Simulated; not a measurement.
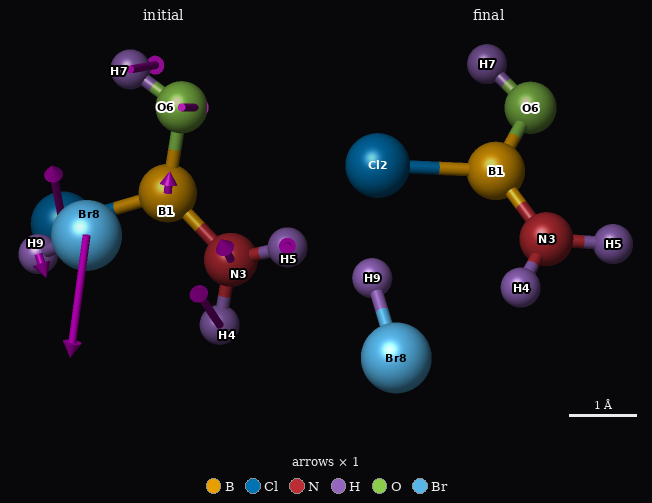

The structure of BNH₄OBrCl before (left) and after (right) a relaxation, at one scale. The purple arrows give the displacements, at their true length.

A ball-and-stick model, seen at a tilt.

The run was meant to prepare an end point of a later path (reaction) calculation, from a guessed geometry; whether the relaxed structure still is that end point isn't judged here.

These are results of an electronic-structure code, RKS LDA/def2-SVP, not measurements. Settings: no spin polarisation; force threshold 0.03 eV/Å; at most 50 steps.

**Summarise the run.**

The energy falls by 6.10 kcal/mol in 22 accepted moves (24 points after the start). The largest force component goes from 0.88 to 0.015 eV/Å. The line search rejected the trial steps at points 6, 21 of the run, counted from 0. The forces were under the threshold at step 7 (counted from 0), but the run went on from there. The largest move after the best rigid fit is that of Br8, 1.92 Å. By element the largest moves are Br 1.92 Å, Cl 1.57 Å, H 1.45 Å, O 1.14 Å, N 0.55 Å, B 0.34 Å. Among the contacts that change: Br8–H9 1.507 → 1.472 Å, B1–Cl2 1.841 → 1.815 Å, N3–H4 1.020 → 1.029 Å, B1–N3 1.390 → 1.386 Å. Cost: 41 s on 4 threads of Arm Neoverse N1, with other jobs on the host, peak memory 0.18 GiB.

Limits of the set-up: the start holds two separate molecules, 2.6 Å apart at their closest, whose relative position is a soft coordinate and is computed without a dispersion correction.
